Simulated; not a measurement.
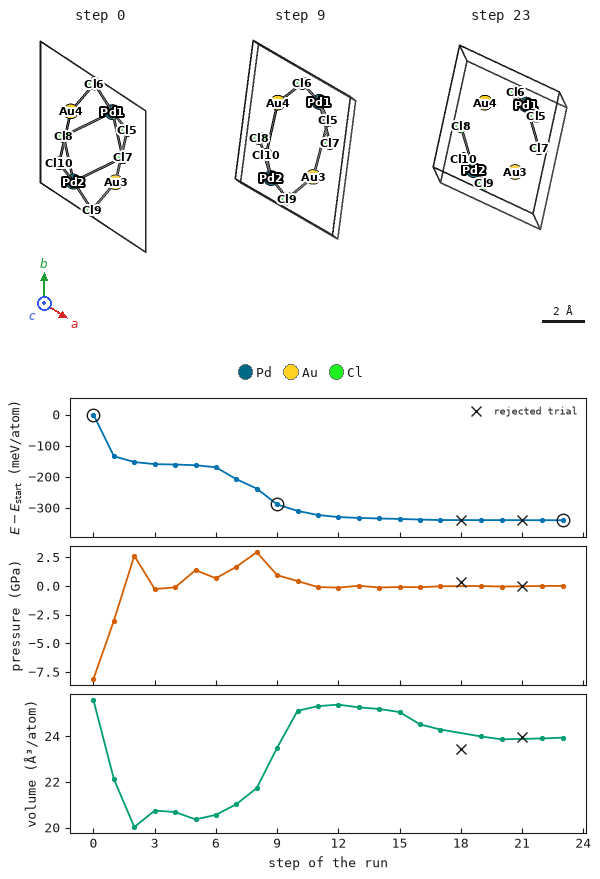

Frames of a relaxation of crystalline PdAuCl$_{3}$ (built on the CoNiO3-2 type type), marked on the history of the run. A ball-and-stick model of the cell of the calculation, seen along the c axis.

All numbers below come from DFT, PBEsol, plane waves, PAW. Settings: plane-wave cutoff 420 eV; k-point mesh 4 × 4 × 4; occupations fermi dirac; smearing width 0.03 eV; no spin polarisation; cell and atoms relaxed; force threshold 0.01 eV/Å; at most 120 steps.

Describe the path.

Answer. The run was cut off at its time limit before the program reported convergence, but its last step already meets the force threshold: the largest component is 0.0018 eV/Å against 0.01 eV/Å. The pressure is within 0.01 GPa of its target. The largest moves relative to the cell, 0.91 Å, are those of Cl7 and Cl8. Cl8 goes roughly along [−3 1 0]. By element the largest moves are Cl 0.91 Å, Au 0.39 Å, Pd 0.13 Å. The volume changes by −6.4 %, with a 6.801 → 6.620 Å (−2.7 %), b 6.802 → 6.032 Å (−11.3 %), c 7.425 → 8.205 Å (+10.5 %), α 90.4° → 79.2°, β 116.8° → 131.1°, γ 119.3° → 104.0°. Some distances before and after: Au3–Cl5 2.801 → 3.597 Å, Au4–Cl9 2.941 → 3.732 Å, Au3–Cl6 2.948 → 3.733 Å, Au3–Cl10 2.982 → 2.274 Å. Among the angles between lasting bonds that change: Cl5–Pd1–Cl6 167.4° → 177.8°, Cl9–Pd2–Cl10 167.7° → 177.8°, Pd1–Cl7–Au4 120.4° → 110.7°. Within 0.06 Å the space group is P-1 at the start and P-1 at the end; at a tighter tolerance it can be lower. After 21 accepted moves (23 points after the start) the energy has fallen by 340 meV per atom. Largest force component: 0.3 eV/Å at the start, 0.0018 eV/Å at the end. Pressure: −8.10 GPa at the start and 0.00 GPa at the end. The line search rejected the trial steps at points 18, 21 of the run, counted from 0. The run took 5.7 min on 4 threads of Arm Neoverse V2 (shared host), peak memory 0.92 GiB. From step 0 to 9: Cl8 moves most (0.49 Å), volume −8.1 %, energy −289 meV per atom. From step 9 to 23: Cl8 moves most (0.87 Å), volume +1.9 %, energy −50.9 meV per atom.
